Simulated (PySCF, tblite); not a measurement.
# AsH₂LiS₂+ (doublet), an adsorbate on a surface model (AsS unit): infrared bands, interaction energy and EPR parameters

What infrared bands, interaction energy and EPR parameters should one expect for `S[As]S` with `[Li+]`?

Programs: tblite 0.8.0 and PySCF 2.14.0. All values are calculated, for the isolated system unless a continuum is named. Atoms count from 0, parts from 1.

## Step 1: Starting point

6 atoms, charge 1, multiplicity 2; geometry: rigid parts in contact. Parts: 1 = atoms 0–4, `S[As]S`, charge 0; 2 = atom 5, `[Li+]`, charge 1.

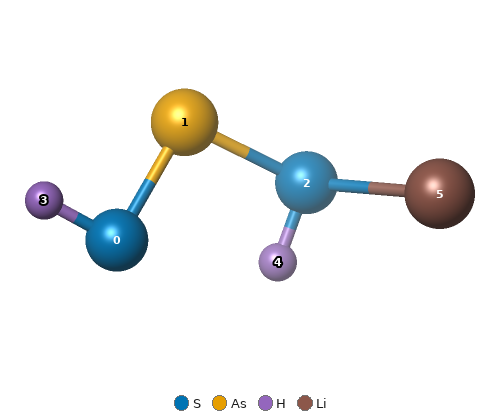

The starting geometry (sulfur blue, arsenic amber, hydrogen purple, lithium brown), atoms numbered.

## Step 2: Docking the parts with GFN2-xTB

Job settings and geometry (Å):

```
{"job": {"kind": "dock", "xc": "GFN2-xTB", "basis": "xTB"}, "charge": 1, "multiplicity": 2, "parts": [{"atoms": "0-4", "charge": 0, "multiplicity": 2}, {"atoms": "5-5", "charge": 1, "multiplicity": 1}]}
S     -0.019417     1.250909    -0.550963
As     0.345999    -0.079887     1.192244
S     -0.413424    -1.959346     0.297558
H      0.512728     2.322600     0.020857
H     -0.425886    -1.534276    -0.959696
Li    -2.726843    -2.934243     0.605432
```

Level: GFN2-xTB search for minima from random contacts, gas phase.

The run is started by

```bash
> OMP_NUM_THREADS=1 python cluster_run.py task.json out
```

The driver reads the jobs from task.json and runs them one after another.

Log:

```text
step      E/eV     max force
  0    -266.09499    0.588
  1    -266.10502    0.422
  2    -266.11767    0.192
  3    -266.11936    0.190
  4    -266.12492    0.241
  5    -266.12899    0.262
  6    -266.13317    0.217
  7    -266.13560    0.137
  8    -266.13627    0.075
  9    -266.13645    0.037
 10    -266.13652    0.029
 11    -266.13658    0.040
 12    -266.13675    0.061
 13    -266.13704    0.077
 14    -266.13748    0.079
 15    -266.13781    0.061
 16    -266.13802    0.047
 17    -266.13824    0.053
 18    -266.13855    0.074
 19    -266.13900    0.088
 20    -266.13943    0.073
 21    -266.13971    0.036
 22    -266.13982    0.026
 23    -266.13988    0.027
 24    -266.13995    0.026
 25    -266.14005    0.030
 26    -266.14018    0.038
 27    -266.14030    0.037
 28    -266.14039    0.023
 29    -266.14045    0.021
 30    -266.14048    0.023
 31    -266.14055    0.030
 32    -266.14073    0.049
 33    -266.14115    0.070
 34    -266.14187    0.088
 35    -266.14249    0.053
 36    -266.14277    0.053
 37    -266.14286    0.049
 38    -266.14298    0.039
 39    -266.14307    0.029
 40    -266.14325    0.027
 41    -266.14349    0.040
 42    -266.14389    0.050
 43    -266.14431    0.043
 44    -266.14457    0.041
 45    -266.14470    0.056
 46    -266.14479    0.038
 47    -266.14503    0.037
 48    -266.14526    0.030
 49    -266.14534    0.027
 50    -266.14542    0.027
 51    -266.14562    0.045
 52    -266.14597    0.069
 53    -266.14667    0.104
 54    -266.14780    0.121
 55    -266.14943    0.094
 56    -266.15092    0.096
 57    -266.15269    0.066
 58    -266.15344    0.184
 59    -266.15642    0.191
 60    -266.15939    0.283
 61    -266.16239    0.387
 62    -266.16710    0.470
 63    -266.17144    0.569
 64    -266.17774    0.630
 65    -266.18734    0.602
 66    -266.20667    0.287
 67    -266.21650    0.408
 68    -266.21532    0.296
 69    -266.22271    0.145
 70    -266.22441    0.263
 71    -266.22666    0.211
 72    -266.23043    0.110
 73    -266.23312    0.112
 74    -266.24120    0.143
 75    -266.25043    0.193
 76    -266.26033    0.185
 77    -266.26415    0.305
 78    -266.26307    0.424
 79    -266.27009    0.079
 80    -266.27115    0.106
 81    -266.27217    0.223
 82    -266.27391    0.050
 83    -266.27432    0.030
 84    -266.27459    0.020
 85    -266.27463    0.015

distinct minima (kcal/mol above the one taken): 0.00 3.44
by PBE0-D3(BJ)/def2-SVP single points: 0.00 14.24
binding energy -32.327 kcal/mol
```

Along the way:

| step | energy from step 0 (eV) | largest force (eV/Å) |
| --- | --- | --- |
| 0 | 0.0000 | 0.5873 |
| 3 | -0.0244 | 0.1904 |
| 6 | -0.0382 | 0.2173 |
| 9 | -0.0415 | 0.0369 |
| 12 | -0.0418 | 0.0609 |
| 15 | -0.0428 | 0.0610 |
| 18 | -0.0436 | 0.0738 |
| 21 | -0.0447 | 0.0358 |
| 24 | -0.0450 | 0.0257 |
| 27 | -0.0453 | 0.0377 |
| 30 | -0.0455 | 0.0234 |
| 33 | -0.0462 | 0.0695 |
| 36 | -0.0478 | 0.0530 |
| 39 | -0.0481 | 0.0293 |
| 42 | -0.0489 | 0.0494 |
| 45 | -0.0497 | 0.0569 |
| 48 | -0.0503 | 0.0302 |
| 51 | -0.0506 | 0.0452 |
| 54 | -0.0528 | 0.1207 |
| 57 | -0.0577 | 0.0660 |
| 60 | -0.0644 | 0.2833 |
| 63 | -0.0765 | 0.5689 |
| 66 | -0.1117 | 0.2871 |
| 69 | -0.1277 | 0.1441 |
| 72 | -0.1354 | 0.1103 |
| 75 | -0.1554 | 0.1933 |
| 78 | -0.1681 | 0.4237 |
| 81 | -0.1772 | 0.2237 |
| 84 | -0.1796 | 0.0207 |
| 85 | -0.1796 | 0.0151 |

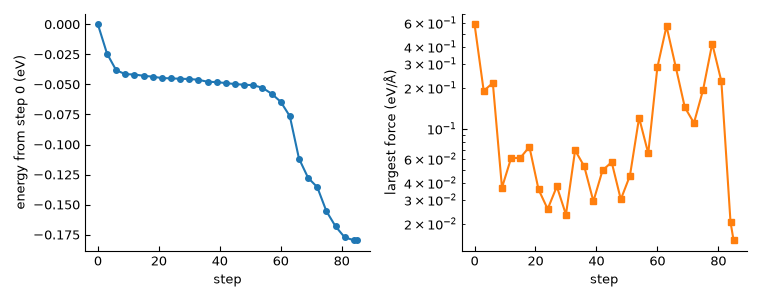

Energy and force, step by step.

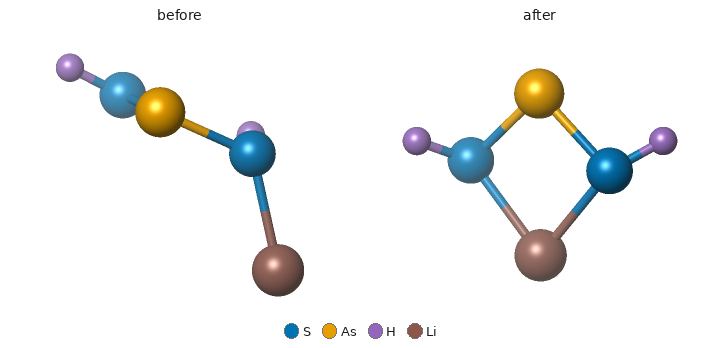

Before and after, at one scale.

Distances of close pairs at the start and the end, largest changes first:

| bond | before (Å) | after (Å) | change (Å) |
| --- | --- | --- | --- |
| S0–Li5 | 5.117 | 2.502 | -2.615 |
| S2–Li5 | 2.529 | 2.503 | -0.027 |
| As1–S2 | 2.216 | 2.226 | +0.011 |
| S0–As1 | 2.223 | 2.229 | +0.006 |
| S0–H3 | 1.326 | 1.328 | +0.002 |
| S2–H4 | 1.327 | 1.328 | +0.001 |

The start already departs from the parts as drawn, at S2–Li5.

Bonds that formed: S0–Li5.

Contacts between the parts in the structure taken on (a selection, picked against the atoms' radii; other short pairs can be missing):

| atoms | distance (Å) | kind (by distance and angle) | angle (°) |
| --- | --- | --- | --- |
| S0···Li5 | 2.50 | bonding distance | – |
| S2···Li5 | 2.50 | bonding distance | – |

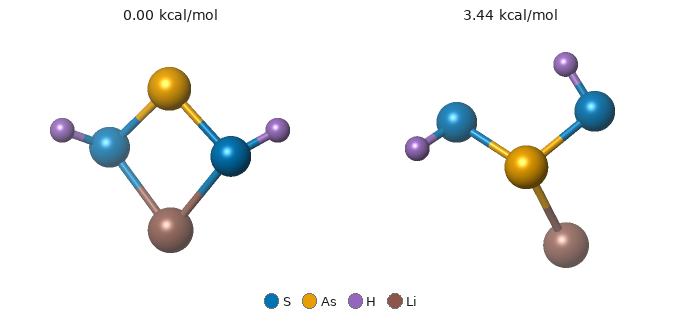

The minima found from 4 starts, with xTB energies counted from the lowest.

## Step 3: Harmonic vibrations: GFN2-xTB

Job settings and geometry (Å):

```
{"job": {"kind": "ir", "xc": "GFN2-xTB", "basis": "xTB"}, "charge": 1, "multiplicity": 2, "parts": [{"atoms": "0-4", "charge": 0, "multiplicity": 2}, {"atoms": "5-5", "charge": 1, "multiplicity": 1}]}
S     -0.832080     1.056440    -0.066393
As     0.966427    -0.258008     0.023187
S     -0.308682    -2.068495     0.253345
H     -0.428647     2.089017     0.665198
H      0.347802    -2.943221    -0.499501
Li    -2.471664    -0.809977     0.229597
```

With the program's defaults for keys left out, this is: GFN2-xTB harmonic vibrations, gas phase.

Log:

```text
mode    cm-1     km/mol
  1      70.4     43.32
  2     123.0     65.17
  3     141.1      7.72
  4     182.2     83.48
  5     249.2    107.71
  6     276.1     13.79
  7     341.0     48.97
  8     377.5     22.85
  9     660.4      8.36
 10     704.9      7.10
 11    2405.6     48.68
 12    2410.6     19.30
```

The strongest bands and the atoms that carry them:

| cm⁻¹ | km/mol | atoms |
| --- | --- | --- |
| 70 | 43.3 | Li5 59 %, S2 16 %, S0 15 % |
| 123 | 65.2 | H4 49 %, H3 31 %, Li5 14 % |
| 182 | 83.5 | Li5 63 %, S0 12 % |
| 249 | 107.7 | Li5 67 %, H3 14 % |
| 341 | 49.0 | S0 35 %, As1 31 %, S2 31 % |
| 2406 | 48.7 | H3 90 % |

Strongest bands of the parts alone (cm⁻¹, km/mol): part 1: 372 (51), 2422 (119), 2439 (95). Tight-binding stretches of bonds to Ge, As and heavier atoms can be hundreds of cm⁻¹ off.

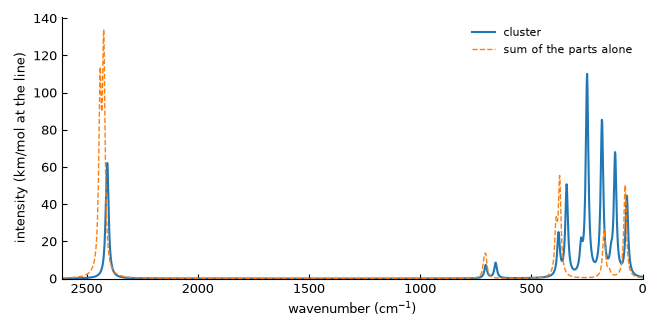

Infrared spectrum, unscaled, lines 14 cm⁻¹ wide, with the parts alone dashed.

On forming the cluster at 298.15 K and 1 atm (harmonic, kcal/mol): zero-point energy +0.72, all enthalpy terms beyond the electronic energy +0.31, −TΔS +7.70.

## Step 4: Counterpoise and decomposition: PBE0-D3(BJ)/def2-TZVPD

Job settings and geometry (Å):

```
{"job": {"kind": "inter", "xc": "PBE0", "basis": "def2-TZVPD", "disp": "d3bj", "pairs": false}, "charge": 1, "multiplicity": 2, "parts": [{"atoms": "0-4", "charge": 0, "multiplicity": 2}, {"atoms": "5-5", "charge": 1, "multiplicity": 1}]}
S     -0.832080     1.056440    -0.066393
As     0.966427    -0.258008     0.023187
S     -0.308682    -2.068495     0.253345
H     -0.428647     2.089017     0.665198
H      0.347802    -2.943221    -0.499501
Li    -2.471664    -0.809977     0.229597
```

Method: PBE0-D3(BJ)/def2-TZVPD interaction energy, counterpoise and uncorrected, gas phase.

Log:

```text
part 1, own basis, geometry of the cluster
coarse grid: 24912 points
cycle   1  E = -3032.9284745868  dE = -5.554e-01  |g| = 3.282e-01  |ddm| = 1.403e+00
cycle   2  E = -3032.8971302553  dE =  3.134e-02  |g| = 4.138e-01  |ddm| = 5.114e-01
cycle   3  E = -3032.9567113380  dE = -5.958e-02  |g| = 6.595e-02  |ddm| = 3.554e-01
cycle   4  E = -3032.9594794126  dE = -2.768e-03  |g| = 1.650e-02  |ddm| = 8.355e-02
cycle   5  E = -3032.9597003000  dE = -2.209e-04  |g| = 5.208e-03  |ddm| = 2.098e-02
cycle   6  E = -3032.9597204027  dE = -2.010e-05  |g| = 2.484e-03  |ddm| = 7.558e-03
cycle   7  E = -3032.9597254006  dE = -4.998e-06  |g| = 5.913e-04  |ddm| = 3.209e-03
final grid: 47312 points
cycle   8  E = -3032.9597722611  dE = -2.813e-07  |g| = 6.647e-04  |ddm| = 1.565e-03
cycle   9  E = -3032.9597720728  dE =  1.884e-07  |g| = 1.001e-03  |ddm| = 1.422e-03
cycle  10  E = -3032.9597725467  dE = -4.740e-07  |g| = 9.029e-05  |ddm| = 8.348e-04
cycle  11  E = -3032.9597725554  dE = -8.689e-09  |g| = 6.640e-05  |ddm| = 1.634e-04
cycle  12  E = -3032.9597725613  dE = -5.907e-09  |g| = 1.539e-05  |ddm| = 1.724e-04
cycle  13  E = -3032.9597725615  dE = -2.183e-10  |g| = 3.070e-06  |ddm| = 2.679e-05
converged SCF energy = -3032.9597725615

part 2, own basis, geometry of the cluster
coarse grid: 1080 points
cycle   1  E = -7.2619347283  dE =  1.813e-01  |g| = 2.682e-02  |ddm| = 6.530e-01
cycle   2  E = -7.2620187099  dE = -8.398e-05  |g| = 4.419e-03  |ddm| = 1.178e-02
cycle   3  E = -7.2620201147  dE = -1.405e-06  |g| = 9.522e-05  |ddm| = 1.376e-03
final grid: 10848 points
cycle   4  E = -7.2623986702  dE = -3.257e-08  |g| = 8.416e-05  |ddm| = 1.620e-04
cycle   5  E = -7.2623986708  dE = -5.905e-10  |g| = 1.264e-05  |ddm| = 3.258e-05
converged SCF energy = -7.2623986708

part 1, own basis, relaxed alone
coarse grid: 24912 points
cycle   1  E = -3032.9339815748  dE = -5.440e-01  |g| = 3.142e-01  |ddm| = 1.409e+00
cycle   2  E = -3032.9215136006  dE =  1.247e-02  |g| = 3.588e-01  |ddm| = 4.335e-01
cycle   3  E = -3032.9577598190  dE = -3.625e-02  |g| = 5.658e-02  |ddm| = 2.851e-01
cycle   4  E = -3032.9596948325  dE = -1.935e-03  |g| = 1.653e-02  |ddm| = 7.390e-02
cycle   5  E = -3032.9599143769  dE = -2.195e-04  |g| = 4.171e-03  |ddm| = 1.924e-02
cycle   6  E = -3032.9599279199  dE = -1.354e-05  |g| = 2.470e-03  |ddm| = 7.434e-03
cycle   7  E = -3032.9599321715  dE = -4.252e-06  |g| = 5.961e-04  |ddm| = 3.162e-03
final grid: 47312 points
cycle   8  E = -3032.9599524360  dE = -2.801e-08  |g| = 7.798e-04  |ddm| = 1.692e-03
cycle   9  E = -3032.9599519678  dE =  4.682e-07  |g| = 1.210e-03  |ddm| = 1.948e-03
cycle  10  E = -3032.9599528441  dE = -8.764e-07  |g| = 5.833e-05  |ddm| = 1.169e-03
cycle  11  E = -3032.9599528479  dE = -3.786e-09  |g| = 4.903e-05  |ddm| = 1.124e-04
cycle  12  E = -3032.9599528502  dE = -2.325e-09  |g| = 1.835e-05  |ddm| = 1.030e-04
cycle  13  E = -3032.9599528504  dE = -2.287e-10  |g| = 3.009e-06  |ddm| = 2.223e-05
converged SCF energy = -3032.9599528504

part 2, own basis, relaxed alone: E = -7.2623986708 (as before)

cluster
final grid: 58160 points
cycle   1  E = -3040.2393855128  dE = -9.150e-03  |g| = 2.226e-01  |ddm| = 5.844e-01
cycle   2  E = -3040.2129541242  dE =  2.643e-02  |g| = 3.060e-01  |ddm| = 4.883e-01
cycle   3  E = -3040.2728102605  dE = -5.986e-02  |g| = 4.137e-02  |ddm| = 2.928e-01
cycle   4  E = -3040.2735455217  dE = -7.353e-04  |g| = 7.006e-03  |ddm| = 3.959e-02
cycle   5  E = -3040.2735690504  dE = -2.353e-05  |g| = 3.055e-03  |ddm| = 8.442e-03
cycle   6  E = -3040.2735743082  dE = -5.258e-06  |g| = 3.552e-04  |ddm| = 3.014e-03
cycle   7  E = -3040.2735746372  dE = -3.290e-07  |g| = 1.059e-04  |ddm| = 1.244e-03
cycle   8  E = -3040.2735746620  dE = -2.480e-08  |g| = 4.752e-05  |ddm| = 3.636e-04
cycle   9  E = -3040.2735746638  dE = -1.769e-09  |g| = 1.679e-05  |ddm| = 7.221e-05
cycle  10  E = -3040.2735746641  dE = -3.092e-10  |g| = 7.712e-06  |ddm| = 3.497e-05
converged SCF energy = -3040.2735746641

part 1 in the basis of the cluster
final grid: 58160 points
cycle   1  E = -3032.9598519143  dE = -8.761e-05  |g| = 3.578e-04  |ddm| = 1.192e-01
cycle   2  E = -3032.9598521411  dE = -2.268e-07  |g| = 1.059e-04  |ddm| = 5.374e-03
cycle   3  E = -3032.9598521420  dE = -8.872e-10  |g| = 1.090e-04  |ddm| = 3.397e-04
cycle   4  E = -3032.9598521454  dE = -3.467e-09  |g| = 1.892e-05  |ddm| = 1.102e-04
cycle   5  E = -3032.9598521456  dE = -2.237e-10  |g| = 3.253e-06  |ddm| = 2.108e-05
converged SCF energy = -3032.9598521456

part 2 in the basis of the cluster
final grid: 58160 points
cycle   1  E = -7.2624153134  dE = -1.671e-05  |g| = 1.979e-04  |ddm| = 3.842e-02
cycle   2  E = -7.2624153205  dE = -7.088e-09  |g| = 6.993e-06  |ddm| = 6.761e-04
cycle   3  E = -7.2624153205  dE = -6.596e-12  |g| = 4.516e-07  |ddm| = 1.554e-05
converged SCF energy = -7.2624153205

Interaction energy (kcal/mol)
  counterpoise      -33.660
  uncorrected       -33.725
  dispersion part    -1.464
  deformation         0.189
  binding           -33.471

Decomposition of the uncorrected value (kcal/mol)
  electrostatic     -13.143
  Pauli               8.078
  orbital           -27.195
  dispersion         -1.464

Charge of each part in the cluster: 0.029 0.971
```

It took 52 s on 1 thread of Intel Xeon Platinum 8259CL at 2.50GHz, shared host; peak memory 0.57 GiB.

Contacts at this geometry (a selection, picked against the atoms' radii; other short pairs can be missing):

| atoms | distance (Å) | kind (by distance and angle) | angle (°) |
| --- | --- | --- | --- |
| S0···Li5 | 2.50 | bonding distance | – |
| S2···Li5 | 2.50 | bonding distance | – |

The decomposition goes in steps from the parts' own densities: electrostatics between them unchanged, then the rise on making their orbitals orthogonal (called Pauli here; it holds the exchange-correlation between the parts too, so it can be small or negative at long range), then orbital relaxation, then the dispersion term. Charges of the parts share the cluster's density out in proportion to the parts' own densities.

The SCF energies in the log hold no dispersion term; the tabulated energies do.

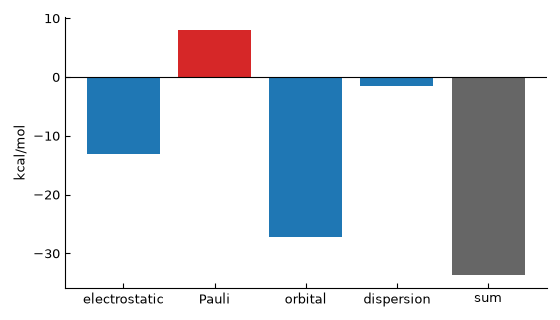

The terms of the uncorrected interaction energy.

The parts:

| part | SMILES | deformation (kcal/mol) | HOMO alone (eV) | charge in the cluster (e) |
| --- | --- | --- | --- | --- |
| 1 | S[As]S | 0.19 | -5.60 | 0.029 |
| 2 | [Li+] | 0.00 | -64.48 | 0.971 |

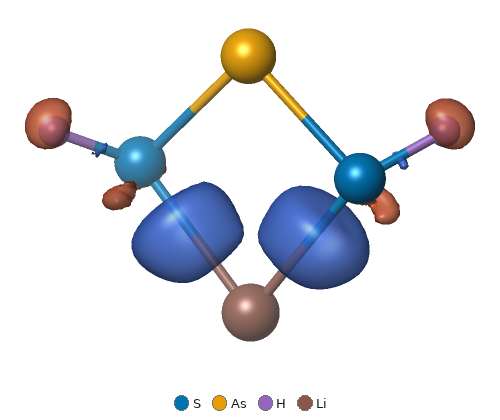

Density of the cluster less that of its parts, at ±0.03 e/Å³ (gain blue, loss red).

## Step 5: g tensor and hyperfine couplings: B3LYP/def2-TZVP-core+pcH-1

Job settings and geometry (Å):

```
{"job": {"kind": "epr", "basis": "pcH-1"}, "charge": 1, "multiplicity": 2, "parts": [{"atoms": "0-4", "charge": 0, "multiplicity": 2}, {"atoms": "5-5", "charge": 1, "multiplicity": 1}]}
S     -0.832080     1.056440    -0.066393
As     0.966427    -0.258008     0.023187
S     -0.308682    -2.068495     0.253345
H     -0.428647     2.089017     0.665198
H      0.347802    -2.943221    -0.499501
Li    -2.471664    -0.809977     0.229597
```

With the program's defaults for keys left out, this is: UKS B3LYP, def2-TZVP-core on As Li, pcH-1 on H S, non-relativistic, mean-field spin-orbit, GIAO.

Log:

```text
UKS, coarse grid
  cycle   1  E = -3040.83603201  |g| = 1.38e+00
  cycle   2  E = -3040.80473541  |g| = 7.21e-01
  cycle   3  E = -3040.84023719  |g| = 4.16e-01
  cycle   4  E = -3040.88685054  |g| = 7.50e-02
  cycle   5  E = -3040.89043087  |g| = 1.25e-02
  cycle   6  E = -3040.89052882  |g| = 1.49e-03
  cycle   7  E = -3040.89053106  |g| = 9.39e-04
UKS, final grid
  cycle   1  E = -3040.89063279  |g| = 9.75e-04
  cycle   2  E = -3040.89063262  |g| = 1.14e-03
  cycle   3  E = -3040.89063333  |g| = 9.20e-05
  cycle   4  E = -3040.89063334  |g| = 4.30e-05
  cycle   5  E = -3040.89063334  |g| = 1.80e-05
E = -3040.89063334 Eh   <S^2> = 0.7530 (exact 0.7500)
g shifts (ppm)      1          2          3
  rmc          -213       -213       -213
  gc            -25         61         51
  oz_so       -2646       8005      48822
  total       -2879       7853      48665
hyperfine (MHz)  atom isotope    a_iso     a_fc   dipolar eigenvalues
    0   33S       7.47       5.70    -11.98     -9.38     21.35
    1  75As     -56.51      -9.08   -274.63   -262.92    537.55
    2   33S       7.61       5.79    -12.41     -9.83     22.25
    3    1H      17.53      17.22     -2.41     -1.59      4.00
    4    1H      16.00      15.67     -2.35     -1.68      4.04
    5   7Li      -1.21      -1.27     -0.66     -0.31      0.96

== part 1 alone, relaxed ==
UKS, coarse grid
  cycle   1  E = -3033.49915079  |g| = 1.37e+00
  cycle   2  E = -3033.46312635  |g| = 7.10e-01
  cycle   3  E = -3033.49570955  |g| = 4.30e-01
  cycle   4  E = -3033.54903272  |g| = 7.63e-02
  cycle   5  E = -3033.55283473  |g| = 1.35e-02
  cycle   6  E = -3033.55295052  |g| = 3.68e-03
  cycle   7  E = -3033.55295690  |g| = 1.30e-03
  cycle   8  E = -3033.55295780  |g| = 4.23e-04
UKS, final grid
  cycle   1  E = -3033.55298189  |g| = 5.15e-04
  cycle   2  E = -3033.55298167  |g| = 8.35e-04
  cycle   3  E = -3033.55298205  |g| = 6.21e-05
  cycle   4  E = -3033.55298205  |g| = 1.90e-05
E = -3033.55298205 Eh   <S^2> = 0.7529 (exact 0.7500)
g shifts (ppm)      1          2          3
  rmc          -216       -216       -216
  gc            -23         54         53
  oz_so        -238      20524      47565
  total        -476      20362      47402
hyperfine (MHz)  atom isotope    a_iso     a_fc   dipolar eigenvalues
    0   33S       8.27       5.91    -15.78    -12.92     28.70
    1  75As     -35.42       5.33   -252.92   -242.49    495.42
    2   33S       9.86       7.55    -15.33    -12.88     28.22
    3    1H      -4.81      -5.28     -2.07     -1.34      3.41
    4    1H       1.27       0.80     -1.82     -1.32      3.14
```

Run time: 2.1 min. Hardware: 1 thread of Intel Xeon Platinum 8259CL at 2.50GHz, shared host; peak memory 0.81 GiB.

Principal g values 1.99944, 2.01017, 2.05098; g(iso) = 2.02020, against 2.00232 for a free electron.

Mean a(iso) over the nuclei that a row names, and the largest dipolar term of the row (other rows stand at the frozen geometry):

| nuclei | isotope | a(iso) (MHz) | a(iso) (G, at g = 2.0023) | largest dipolar term (MHz) |
| --- | --- | --- | --- | --- |
| As1 | 75As | -56.5 | -20.2 | 537.6 |
| H3, H4 | 1H | 16.8 | 6.0 | 4.0 |
| S0, S2 | 33S | 7.5 | 2.7 | 22.2 |
| Li5 | 7Li | -1.2 | -0.4 | 1.0 |

Mulliken spin populations:

| atom | value (e) |
| --- | --- |
| S0 | 0.07 |
| As1 | 0.85 |
| S2 | 0.07 |
| H3 | 0.00 |
| H4 | 0.00 |
| Li5 | 0.00 |

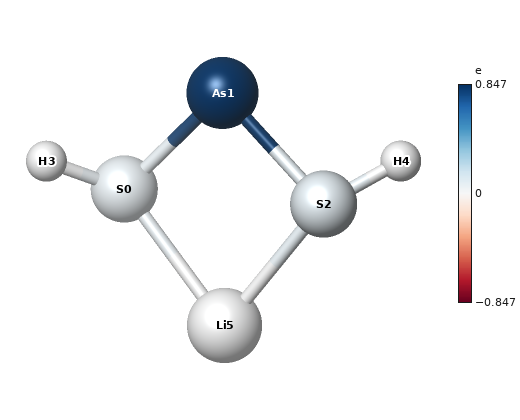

Mulliken spin populations, as colours on the atoms.

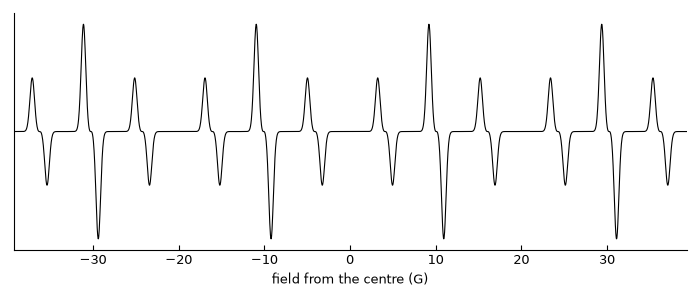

First-order isotropic spectrum (first derivative, main isotopes with spin only, couplings over 0.8 MHz, Gaussian width 0.3 G; couplings of the frozen geometry, rotation of groups not averaged beyond the rows shown).

Against the parts alone, each relaxed by itself:

| part | g(iso) alone | in the cluster |
| --- | --- | --- |
| 1 | 2.02475 | 2.02020 |

(Part 1 of 3 ends here.)
